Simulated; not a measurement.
# BeCdO2: a trial structure relaxed, part 2 of 3

Aim: relax BeCdO2 from this start, MAX phase (211) type (P6_3/mmc, No. 194), and see where it ends.

DFT PBE, scalar-relativistic, plane waves, PAW.

### Step 3. Rough relaxation on the coarse mesh

Input file input.yaml:

```yaml
crystal:
  lattice:
    - [2.8236812147, 0.0, 0.0]
    - [-1.4118406073, 2.4453796641, 0.0]
    - [0.0, 0.0, 12.6374543873]
  atoms:
    - { symbol: Be, position: [0.3333333333, 0.6666666667, 0.75] }
    - { symbol: Be, position: [0.6666666667, 0.3333333333, 0.25] }
    - { symbol: Cd, position: [0.0, 0.0, 0.5] }
    - { symbol: Cd, position: [0.0, 0.0, 0.0] }
    - { symbol: O, position: [0.3333333333, 0.6666666667, 0.414] }
    - { symbol: O, position: [0.6666666667, 0.3333333333, 0.914] }
    - { symbol: O, position: [0.6666666667, 0.3333333333, 0.586] }
    - { symbol: O, position: [0.3333333333, 0.6666666667, 0.086] }
basis:
  ecutwfc: 420
kpoints:
  mp_grid: { grid: [6, 6, 2] }
hamiltonian:
  xc: pbe
scf:
  occupations: { method: gaussian, width: 0.1 }
  lower_state_search: "off"
output:
  forces: true
  stress: true
  eigenvalues: true
relax:
  adjacent_minimum: "off"
  f_tol: 0.04
  max_steps: 70
  cell: { stress_tol: 0.4 }
```

Command:

```console
$ dft run input.yaml --threads 1 --pin off --max-ram 2560MiB --backend cpu --events-out ev --progress --plain --runs-dir out
```

What it wrote:

```text
Warning: RAYON_NUM_THREADS=1 ignored (pool sized by the plan → 1); use --threads N
Engine: dft, aarch64-unknown-linux-gnu
Pseudopotentials: kind: paw
Pseudopotential: Be, paw, valence charge 2, recommended cutoff 420 eV (normal), Be.paw
Pseudopotential: Cd, paw, valence charge 20, recommended cutoff 420 eV (normal), Cd.paw
Pseudopotential: O, paw, valence charge 6, recommended cutoff 420 eV (normal), O.paw
Functional definition: PBE
  parameter kappa = 0.804
  parameter beta = 0.06672455060314922
  exchange = pbe_x(kappa = kappa, mu = beta*pi^2/3)
  correlation = pbe_c(beta = beta)
Crystal: 8 atoms, lattice volume = 87.261 Å³
Basis set: ecut = 420 eV, 1735 PW (Γ), exchange–correlation on 40×40×180 points (8 copies of the dense FFT grid, shifted against one another)
Bands: 42, of which v1, the nominal top of the filled ones, is band 34 counted from 1 (33 counted from 0)
Symmetry: 24 space group operations
Space group: P63/mmc (ITA 194), of the structure as read, at distance tolerance 4.4e-5 Å
k-points: 14 of 72
Non-local potential: Be, projectors of the file, l = 0: 2, l = 1: 2, l = 2: 1
Non-local potential: Cd, projectors of the file, l = 0: 3, l = 1: 2, l = 2: 2, l = 3: 1
Non-local potential: O, projectors of the file, l = 0: 2, l = 1: 2, l = 2: 1
PAW form: soft (Blöchl's): semilocal exchange-correlation on the pseudo side does not see the compensation charge
PAW one-centre angular grid: Be, 110 points (default); XC on 64 Gauss nodes
PAW one-centre angular grid: Cd, 590 points (default); XC on 64 Gauss nodes
PAW one-centre angular grid: O, 110 points (default); XC on 64 Gauss nodes
Initial density: superposition of atomic densities (neutral atoms: chi_scale 0, normalization atom), corrected by the library's trained network
Initial wavefunctions: pseudopotential atomic-orbital guess
Functional: x = pbe(κ = 0.804, μ = 0.2195149727645171), c = pbe(β = 0.06672455060314922)
SCF iter   1: F=—  HF=-18947.432086 eV  |F-HF|=—  |Δ(HF+E_count)|=         —  Δρ=1.51e-2  dr2=5.33e-1  ethr=1.77e-3  ⟨swp⟩=6.4  Hψ=2313  notcnv=0  defer=8
preconditioner: auto → Kerker (q_TF=auto, 2.617 Å⁻¹)  [metal: Δε(μ)=0.006 eV  Ē_g=12.155 eV  σ=0.100 eV  W_gap=0.04  n_scr=28 (ndim 8)  ℏωp=28.7 eV  f_vac=0.000  D(μ)=10.12/eV (n_scr^D=138)]
SCF iter   2: F=—  HF=-18947.388303 eV  |F-HF|=—  |Δ(HF+E_count)|=   4.38e-2  Δρ=5.68e-3  dr2=8.19e-2  ethr=7.84e-4  ⟨swp⟩=1.1  Hψ=701  notcnv=0  defer=9
SCF iter   3: F=—  HF=-18947.378564 eV  |F-HF|=—  |Δ(HF+E_count)|=   9.74e-3  Δρ=1.91e-3  dr2=1.10e-2  ethr=1.20e-4  ⟨swp⟩=1.0  Hψ=560  notcnv=0  defer=9
SCF iter   4: F=—  HF=-18947.377065 eV  |F-HF|=—  |Δ(HF+E_count)|=   1.50e-3  Δρ=6.03e-4  dr2=4.04e-4  ethr=1.61e-5  ⟨swp⟩=2.1  Hψ=706  notcnv=0  defer=9
SCF iter   5: F=—  HF=-18947.377037 eV  |F-HF|=—  |Δ(HF+E_count)|=   2.83e-5  Δρ=1.73e-4  dr2=3.00e-5  ethr=5.93e-7  ⟨swp⟩=2.7  Hψ=939  notcnv=0  defer=9
SCF iter   6: F=—  HF=-18947.377075 eV  |F-HF|=—  |Δ(HF+E_count)|=   3.88e-5  Δρ=7.08e-5  dr2=4.89e-6  ethr=4.42e-8  ⟨swp⟩=2.4  Hψ=874  notcnv=0  defer=9
SCF iter   7: F=—  HF=-18947.377075 eV  |F-HF|=—  |Δ(HF+E_count)|=   5.70e-7  Δρ=1.36e-5  dr2=3.99e-7  ethr=7.19e-9  ⟨swp⟩=2.6  Hψ=1029  notcnv=0  defer=9
SCF iter   8: F=-18947.377075 eV  HF=-18947.377075 eV  |F-HF|=1.06e-9  |Δ(HF+E_count)|=   1.46e-8  Δρ=3.57e-6  dr2=1.18e-8  ethr=1.47e-10  ⟨swp⟩=8.4  Hψ=2110  notcnv=0
SCF 1 converged in 8 iterations: F = -18947.377075 eV  dr2 = 1.18e-8
relax step   1: F+E_penalty+E_count = -18947.37707490 eV  Δ(F+E_penalty+E_count) = +0.000e0 eV  max|allowed force component| = 7.183e0 eV/Å  Δτ_max = 0.0000 Å  P = +57.499 GPa  Ω = 87.261 Å³  (8 SCF iters, dr2 threshold 1.00e-7 eV, accepted)
Crystal: 8 atoms, lattice volume = 94.004 Å³
Basis set: ecut = 420 eV, 1817 PW (Γ), exchange–correlation on 40×40×180 points (8 copies of the dense FFT grid, shifted against one another)
Initial density: handed on by an earlier stage of this run
Initial wavefunctions: those handed on with the density
SCF iter   1: F=—  HF=-18953.622617 eV  |F-HF|=—  |Δ(HF+E_count)|=         —  Δρ=3.10e-2  dr2=2.98e0  ethr=3.10e-3  ⟨swp⟩=5.5  Hψ=2209  notcnv=0
preconditioner: auto → Kerker (q_TF=auto, 2.585 Å⁻¹)  [metal: Δε(μ)=0.015 eV  Ē_g=11.912 eV  σ=0.100 eV  W_gap=0.08  n_scr=28 (ndim 8)  ℏωp=27.6 eV  f_vac=0.000  D(μ)=2.19/eV (n_scr^D=8)]
SCF iter   2: F=—  HF=-18953.318067 eV  |F-HF|=—  |Δ(HF+E_count)|=   3.05e-1  Δρ=1.74e-2  dr2=1.37e0  ethr=3.10e-3  ⟨swp⟩=1.4  Hψ=711  notcnv=0  defer=9
SCF iter   3: F=—  HF=-18953.060767 eV  |F-HF|=—  |Δ(HF+E_count)|=   2.57e-1  Δρ=4.51e-3  dr2=1.15e-1  ethr=2.02e-3  ⟨swp⟩=2.0  Hψ=614  notcnv=0  defer=33
SCF iter   4: F=—  HF=-18953.041465 eV  |F-HF|=—  |Δ(HF+E_count)|=   1.93e-2  Δρ=1.92e-3  dr2=2.83e-3  ethr=1.70e-4  ⟨swp⟩=1.3  Hψ=707  notcnv=0  defer=37
SCF iter   5: F=—  HF=-18953.041392 eV  |F-HF|=—  |Δ(HF+E_count)|=   7.23e-5  Δρ=5.21e-4  dr2=1.92e-4  ethr=4.17e-6  ⟨swp⟩=2.4  Hψ=976  notcnv=0  defer=37
SCF iter   6: F=—  HF=-18953.041537 eV  |F-HF|=—  |Δ(HF+E_count)|=   1.45e-4  Δρ=1.54e-4  dr2=3.08e-5  ethr=2.82e-7  ⟨swp⟩=2.4  Hψ=961  notcnv=0  defer=37
SCF iter   7: F=—  HF=-18953.041542 eV  |F-HF|=—  |Δ(HF+E_count)|=   4.62e-6  Δρ=4.51e-5  dr2=2.31e-6  ethr=4.53e-8  ⟨swp⟩=2.4  Hψ=858  notcnv=0  defer=37
SCF iter   8: F=-18953.041542 eV  HF=-18953.041542 eV  |F-HF|=1.38e-8  |Δ(HF+E_count)|=   1.71e-7  Δρ=1.15e-5  dr2=1.04e-7  ethr=1.18e-9  ⟨swp⟩=9.2  Hψ=2267  notcnv=0
SCF 2 converged in 8 iterations: F = -18953.041542 eV  dr2 = 1.04e-7
relax step   2: F+E_penalty+E_count = -18953.04154171 eV  Δ(F+E_penalty+E_count) = -5.664e0 eV  max|allowed force component| = 5.580e0 eV/Å  Δτ_max = 0.1306 Å  P = +18.954 GPa  Ω = 94.004 Å³  energy of the carried Pulay correction = -2.358e-2 eV  (8 SCF iters, dr2 threshold 8.00e-7 eV, accepted)
Crystal: 8 atoms, lattice volume = 93.553 Å³
Basis set: ecut = 420 eV, 1839 PW (Γ), exchange–correlation on 40×40×180 points (8 copies of the dense FFT grid, shifted against one another)
iter 1 solved again at ethr=7.88e-4 eV; its pass at ethr=3.10e-3 eV (dr2=5.36e-1 eV) is discarded
SCF iter   1: F=—  HF=-18957.946319 eV  |F-HF|=—  |Δ(HF+E_count)|=         —  Δρ=2.23e-2  dr2=5.34e-1  ethr=7.88e-4  ⟨swp⟩=1.1  Hψ=2869  notcnv=0
preconditioner: auto → Resta (q_TF=auto, 2.587 Å⁻¹)  ε∞=6.4  [insulator: Δε(μ)=0.672 eV  Ē_g=11.965 eV  σ=0.100 eV  W_gap=0.73  n_scr=26 (ndim 8)  ℏωp=27.7 eV  f_vac=0.000  D(μ)=0.62/eV (n_scr^D=4)  ε∞_Penn≈6.4]
SCF iter   2: F=—  HF=-18957.885451 eV  |F-HF|=—  |Δ(HF+E_count)|=   6.09e-2  Δρ=1.18e-2  dr2=1.54e-1  ethr=7.85e-4  ⟨swp⟩=2.0  Hψ=688  notcnv=0
SCF iter   3: F=—  HF=-18957.867714 eV  |F-HF|=—  |Δ(HF+E_count)|=   1.77e-2  Δρ=1.57e-3  dr2=3.13e-3  ethr=2.26e-4  ⟨swp⟩=2.0  Hψ=827  notcnv=0  defer=28
SCF iter   4: F=—  HF=-18957.867732 eV  |F-HF|=—  |Δ(HF+E_count)|=   1.78e-5  Δρ=6.71e-4  dr2=4.75e-4  ethr=4.61e-6  ⟨swp⟩=2.1  Hψ=833  notcnv=0  defer=28
SCF iter   5: F=—  HF=-18957.867809 eV  |F-HF|=—  |Δ(HF+E_count)|=   7.72e-5  Δρ=1.76e-4  dr2=2.32e-5  ethr=6.98e-7  ⟨swp⟩=2.7  Hψ=969  notcnv=0  defer=28
SCF iter   6: F=—  HF=-18957.867812 eV  |F-HF|=—  |Δ(HF+E_count)|=   2.90e-6  Δρ=5.52e-5  dr2=2.23e-6  ethr=3.41e-8  ⟨swp⟩=2.8  Hψ=964  notcnv=0  defer=28
SCF iter   7: F=-18957.867812 eV  HF=-18957.867813 eV  |F-HF|=3.38e-8  |Δ(HF+E_count)|=   2.62e-7  Δρ=1.42e-5  dr2=2.18e-7  ethr=1.18e-9  ⟨swp⟩=8.1  Hψ=2300  notcnv=0
SCF 3 converged in 7 iterations: F = -18957.867812 eV  dr2 = 2.18e-7
relax step   3: F+E_penalty+E_count = -18957.86781248 eV  Δ(F+E_penalty+E_count) = -4.826e0 eV  max|allowed force component| = 4.563e0 eV/Å  Δτ_max = 0.1920 Å  P = +0.288 GPa  Ω = 93.553 Å³  energy of the carried Pulay correction = -2.206e-2 eV  (7 SCF iters, dr2 threshold 8.00e-7 eV, accepted)
[... from here on, the SCF cycles and remarks between the steps are left out ...]
relax step   4: F+E_penalty+E_count = -18961.16571534 eV  Δ(F+E_penalty+E_count) = -3.298e0 eV  max|allowed force component| = 3.043e0 eV/Å  Δτ_max = 0.1939 Å  P = -6.342 GPa  Ω = 89.336 Å³  energy of the carried Pulay correction = -7.448e-3 eV  (6 SCF iters, dr2 threshold 8.00e-7 eV, accepted)
relax step   5: F+E_penalty+E_count = -18962.73692378 eV  Δ(F+E_penalty+E_count) = -1.571e0 eV  max|allowed force component| = 5.946e-1 eV/Å  Δτ_max = 0.1953 Å  P = -3.837 GPa  Ω = 83.513 Å³  energy of the carried Pulay correction = +1.391e-2 eV  (6 SCF iters, dr2 threshold 8.00e-7 eV, accepted)
relax step   6: F+E_penalty+E_count = -18962.97307471 eV  Δ(F+E_penalty+E_count) = -2.362e-1 eV  max|allowed force component| = 3.971e-1 eV/Å  Δτ_max = 0.0899 Å  P = -1.305 GPa  Ω = 80.685 Å³  energy of the carried Pulay correction = +2.482e-2 eV  (7 SCF iters, dr2 threshold 8.00e-7 eV, accepted)
relax step   7: F+E_penalty+E_count = -18962.99317700 eV  Δ(F+E_penalty+E_count) = -2.010e-2 eV  max|allowed force component| = 1.361e-1 eV/Å  Δτ_max = 0.0200 Å  P = -1.055 GPa  Ω = 80.347 Å³  energy of the carried Pulay correction = +2.615e-2 eV  (6 SCF iters, dr2 threshold 8.00e-7 eV, accepted)
relax step   8: F+E_penalty+E_count = -18962.99944164 eV  Δ(F+E_penalty+E_count) = -6.265e-3 eV  max|allowed force component| = 1.295e-2 eV/Å  Δτ_max = 0.0057 Å  P = -0.237 GPa  Ω = 80.008 Å³  energy of the carried Pulay correction = +2.749e-2 eV  (6 SCF iters, dr2 threshold 8.00e-7 eV, accepted)
relax step   9: F+E_penalty+E_count = -18962.99731357 eV  Δ(F+E_penalty+E_count) = +2.128e-3 eV  max|allowed force component| = 1.175e-2 eV/Å  Δτ_max = 0.0000 Å  P = -0.321 GPa  Ω = 80.008 Å³  stress off target by 6.22e-1 GPa  SCF on the basis re-selected at this cell (its energy is not comparable with the rows above)  (6 SCF iters)
relax step  10: F+E_penalty+E_count = -18962.99803666 eV  Δ(F+E_penalty+E_count) = -7.231e-4 eV  max|allowed force component| = 4.322e-4 eV/Å  Δτ_max = 0.0012 Å  P = +0.006 GPa  Ω = 79.882 Å³  energy of the carried Pulay correction = +4.786e-4 eV  (6 SCF iters, dr2 threshold 8.00e-7 eV, accepted)
iter 1 solved again at ethr=9.17e-8 eV; its pass at ethr=3.10e-3 eV (dr2=6.24e-5 eV) is discarded
SCF iter   1: F=—  HF=-18962.997146 eV  |F-HF|=—  |Δ(HF+E_count)|=         —  Δρ=2.46e-5  dr2=7.90e-8  ethr=9.17e-8  ⟨swp⟩=3.1  Hψ=3674  notcnv=0
preconditioner: auto → Resta (q_TF=auto, 2.656 Å⁻¹)  ε∞=5.7  [insulator: Δε(μ)=0.259 eV  Ē_g=13.868 eV  σ=0.100 eV  W_gap=0.92  n_scr=26 (ndim 8)  ℏωp=30.0 eV  f_vac=0.000  D(μ)=0.10/eV (n_scr^D=0)  ε∞_Penn≈5.7]
SCF iter   2: F=—  HF=-18962.997167 eV  |F-HF|=—  |Δ(HF+E_count)|=   2.16e-5  Δρ=1.17e-5  dr2=1.41e-8  ethr=1.16e-10  ⟨swp⟩=2.0  Hψ=953  notcnv=0
iter 3 did not close the SCF: its close was put off for the readings that it lacked (scf_convergence_deferred on its scf_iter line)
SCF iter   3: F=-18962.997167 eV  HF=-18962.997167 eV  |F-HF|=1.83e-9  |Δ(HF+E_count)|=   3.45e-8  Δρ=2.65e-6  dr2=9.35e-10  ethr=2.07e-11  ⟨swp⟩=2.0  Hψ=952  notcnv=0
iter 4 did not close the SCF: its close was put off for the readings that it lacked (scf_convergence_deferred on its scf_iter line)
SCF iter   4: F=-18962.997167 eV  HF=-18962.997167 eV  |F-HF|=0.00e0  |Δ(HF+E_count)|=   2.00e-9  Δρ=1.35e-7  dr2=9.35e-12  ethr=1.38e-12  ⟨swp⟩=2.0  Hψ=952  notcnv=0
iter 5 did not close the SCF: its close was put off for the readings that it lacked (scf_convergence_deferred on its scf_iter line)
SCF iter   5: F=-18962.997167 eV  HF=-18962.997167 eV  |F-HF|=7.28e-12  |Δ(HF+E_count)|=  3.64e-12  Δρ=3.38e-8  dr2=1.36e-12  ethr=1.00e-12  ⟨swp⟩=1.0  Hψ=588  notcnv=0
iter 6 did not close the SCF: its close was put off for the readings that it lacked (scf_convergence_deferred on its scf_iter line)
SCF iter   6: F=-18962.997167 eV  HF=-18962.997167 eV  |F-HF|=7.28e-12  |Δ(HF+E_count)|=  1.09e-11  Δρ=1.53e-8  dr2=1.19e-13  ethr=1.00e-12  ⟨swp⟩=1.0  Hψ=588  notcnv=0
SCF iter   7: F=-18962.997167 eV  HF=-18962.997167 eV  |F-HF|=7.28e-12  |Δ(HF+E_count)|=  7.28e-12  Δρ=3.38e-9  dr2=1.09e-14  ethr=1.00e-12  ⟨swp⟩=1.0  Hψ=1232  notcnv=0
SCF 11 converged in 7 iterations: F = -18962.997167 eV  dr2 = 1.09e-14
relax step  11: F+E_penalty+E_count = -18962.99716742 eV  Δ(F+E_penalty+E_count) = +8.692e-4 eV  max|allowed force component| = 4.654e-4 eV/Å  Δτ_max = 0.0000 Å  P = -0.004 GPa  Ω = 79.882 Å³  stress off target by 6.14e-3 GPa  SCF on the basis re-selected at this cell (its energy is not comparable with the rows above)  (7 SCF iters)
basis re-selected at this cell: Δ(F+E_penalty+E_count) = +8.692e-4 eV, ΔP = -0.010 GPa vs the last step (what re-selecting the basis moved, of the pressure what is left beyond the Pulay correction that the steps carried, after the strain that the cell walked since its last selection, with what the two solves' SCF thresholds leave and, on support functions, any second-order correction that the steps lacked; it is no measure of the basis error at this ecutwfc). This SCF's stress stands 6.14e-3 GPa from its target on what of the cell is left free (relax.cell.stress_tol is 4.00e-1 GPa) and its largest allowed force component is 4.65e-4 eV/Å (relax.f_tol is 4.00e-2 eV/Å): within both
SCF converged after 7 iterations
Free energy (F): -18962.997167 eV
Harris-Foulkes:  -18962.997167 eV  (|F-HF|=7.28e-12)
Internal energy: -18962.996653 eV  (E = F + TS)
E sigma→0 (E₀):  -18962.996910 eV
Entropy (-TS):   -0.000515 eV (-0.064 meV/atom)
Fermi energy:    11.669741 eV
--- Per-component energies (eV) ---
  E_band       = -741.385938
  E_kinetic    = 1746.670139
  E_local      = -8326.513094  (includes V_loc(G=0)·N_el)
  E_nonlocal   = 269.717829
  E_hartree    = 3829.036762
  E_xc         = -687.244395
  E_vxc        = -860.829208  (∫ρ·V_xc dr)
  E_paw        = -8918.948721  (= ΣΔE_a)
  E_vpaw       = -1228.514752  (= ΣTr[D̂ρ^β])
  E_aug_tail   = 0.009634  (compensation charges beyond the density's cutoff)
  E_ewald      = -6875.724805
  E_smearing   = -0.000515  (= −TS)
  E_closure    = 0.000000  (closes the sum)
  Σ components = -18962.997167   (vs F -18962.997167, Δ=0.00e0)
--- Forces (eV/Å), atoms counted from 1 ---
  atom   1  Be    -0.00000000     0.00000000     0.00000000
  atom   2  Be     0.00000000    -0.00000000    -0.00000000
  atom   3  Cd    -0.00000000    -0.00000000     0.00000000
  atom   4  Cd    -0.00000000    -0.00000000     0.00000000
  atom   5  O      0.00000000    -0.00000000     0.00046535
  atom   6  O     -0.00000000     0.00000000     0.00046535
  atom   7  O     -0.00000000     0.00000000    -0.00046535
  atom   8  O      0.00000000    -0.00000000    -0.00046535
  max |Σ_I F_I| component: 1.62e-17 eV/Å
--- Stress (GPa, compression-positive) ---
       -0.002423       0.000000      -0.000000
        0.000000      -0.002423       0.000000
       -0.000000       0.000000      -0.006144
  P = ⅓ Tr σ = -0.0037 GPa (-0.037 kbar)
--- Band table (eV; the first three rows and the last of 14) ---
  k-point 0: bands = ["-90.0175", "-90.0175", "-51.1408", "-51.1408", "-51.1408", "-51.1408", "-50.9911", "-50.9910", "-7.2296", "-6.9761", "-6.1918", "-5.8279", "2.5018", "2.7746", "3.3674", "3.3674", "3.3729", "3.3729", "4.3311", "4.3311", "4.3365", "4.3365", "5.0351", "6.3038", "7.0477", "9.9466", "9.9466", "9.9535", "10.3058", "10.3058", "10.7145", "10.7145", "11.1009", "11.1009", "11.7810", "14.0787", "15.5790", "17.2591", "18.4918", "20.6062", "22.3479", "22.3479"]
  k-point 1: bands = ["-90.0175", "-90.0175", "-51.1408", "-51.1408", "-51.1408", "-51.1408", "-50.9911", "-50.9911", "-7.1223", "-7.1223", "-5.9912", "-5.9912", "2.6446", "2.6446", "3.3701", "3.3701", "3.3701", "3.3701", "4.3338", "4.3338", "4.3338", "4.3338", "5.4082", "5.4082", "8.5451", "8.5451", "10.0850", "10.0850", "10.0850", "10.0850", "10.9492", "10.9492", "10.9492", "10.9492", "13.0277", "13.0277", "16.3832", "16.3832", "19.5515", "19.5515", "22.4780", "22.4780"]
  k-point 2: bands = ["-90.0158", "-90.0158", "-51.1602", "-51.1602", "-51.1458", "-51.1458", "-50.9888", "-50.9888", "-6.9807", "-6.7919", "-5.9380", "-5.6707", "2.8296", "3.0082", "3.2598", "3.3603", "3.6618", "3.6684", "3.9472", "4.1344", "4.2365", "4.2477", "5.1791", "6.9380", "7.0602", "8.4083", "8.8437", "9.6951", "9.7311", "9.8195", "10.0552", "10.5111", "10.5673", "10.9604", "12.9296", "14.7472", "16.9257", "18.5692", "18.6905", "20.9516", "21.4073", "21.6979"]
  k-point 13: bands = ["-90.0100", "-90.0100", "-51.1957", "-51.1957", "-51.1957", "-51.1957", "-50.9808", "-50.9808", "-6.0045", "-6.0045", "-4.9862", "-4.9862", "3.4131", "3.4131", "3.4168", "3.4168", "3.4935", "3.4935", "3.8195", "3.8195", "3.9625", "3.9625", "6.7440", "6.7440", "7.3388", "7.3388", "7.5289", "7.5289", "8.3143", "8.3143", "8.8188", "8.8188", "10.9294", "10.9294", "17.1552", "17.1552", "18.1038", "18.1038", "18.2250", "18.2250", "19.6704", "19.6704"]
--- Relaxed structure (9 steps of the walk, 9 accepted, 2 SCFs on fresh bases) ---
  F+E_penalty+E_count = -18962.99716742 eV   max|allowed force component| = 4.654e-4 eV/Å   (the final SCF, on the basis selected at the relaxed cell)
  cell:  # Å, volume = 79.8823 Å³
    - [2.8972552730034398, -2.961966946851041e-11, 0.0]
    - [-1.4486276364760684, 2.509096667684208, 0.0]
    - [0.0, 0.0, 10.988707572855528]
  atoms:
    - { symbol: Be, position: [0.33333333333333326, 0.6666666666666665, 0.7500000000000001] }
    - { symbol: Be, position: [0.6666666666666665, 0.33333333333333326, 0.25] }
    - { symbol: Cd, position: [1.3974740817978292e-34, 7.629672647718888e-35, 0.5] }
    - { symbol: Cd, position: [1.8058621953348595e-34, -3.527698105645077e-35, 2.745368525674152e-19] }
    - { symbol: O, position: [0.33333333333333326, 0.6666666666666665, 0.35178842251984926] }
    - { symbol: O, position: [0.6666666666666665, 0.33333333333333326, 0.8517884225198494] }
    - { symbol: O, position: [0.6666666666666665, 0.33333333333333326, 0.6482115774801508] }
    - { symbol: O, position: [0.33333333333333326, 0.6666666666666665, 0.14821157748015085] }
```

It took 39 s on 1 thread of Arm Neoverse V1, shared host; peak memory 0.37 GiB.

Relaxation path:

```csv
step,E - E(step 1) (eV/cell),largest force component (eV/Å),pressure (GPa),volume (Å³)
1,0.0000,7.1828,57.50,87.26
2,-5.6645,5.5799,18.95,94.00
3,-10.4907,4.5628,0.29,93.55
4,-13.7886,3.0431,-6.34,89.34
5,-15.3598,0.5946,-3.84,83.51
6,-15.5960,0.3971,-1.31,80.69
7,-15.6161,0.1361,-1.06,80.35
8,-15.6224,0.0129,-0.24,80.01
9,-15.6202,0.0118,-0.32,80.01
10,-15.6210,0.0004,0.01,79.88
11,-15.6201,0.0005,0.00,79.88
```

Step 1 is the start. Steps 9, 11 each repeat the geometry before them on a plane-wave basis chosen anew, so the energy can jump there without any move.

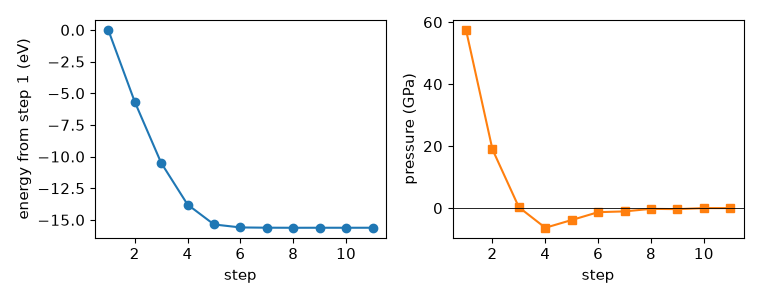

Energy and pressure along the relaxation.

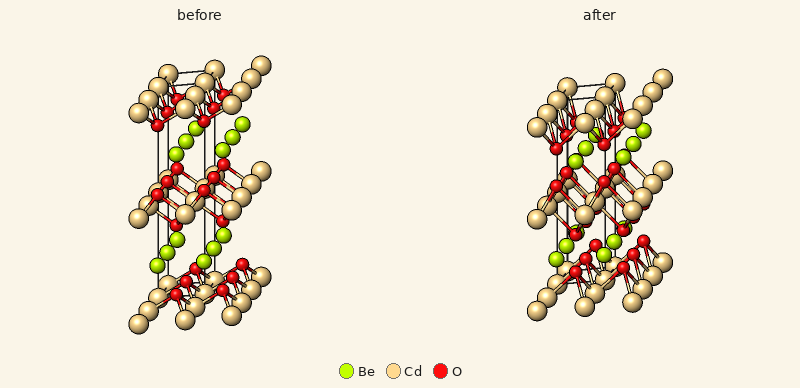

Before and after, at one scale.

|  | before | after | change |
| --- | --- | --- | --- |
| a (Å) | 2.824 | 2.897 | +2.6 % |
| b (Å) | 2.824 | 2.897 | +2.6 % |
| c (Å) | 12.637 | 10.989 | -13.0 % |
| volume (Å³/atom) | 10.91 | 9.99 | -8.5 % |
| shortest distance (Å) | 1.959 | 2.012 | +2.7 % |
| space group (0.01 Å) | P6_3/mmc | P6_3/mmc | same |

Forces and stress were held to the start's 24 operations: a distortion of lower symmetry was not tested.

(Part 2 of 3 ends here.)
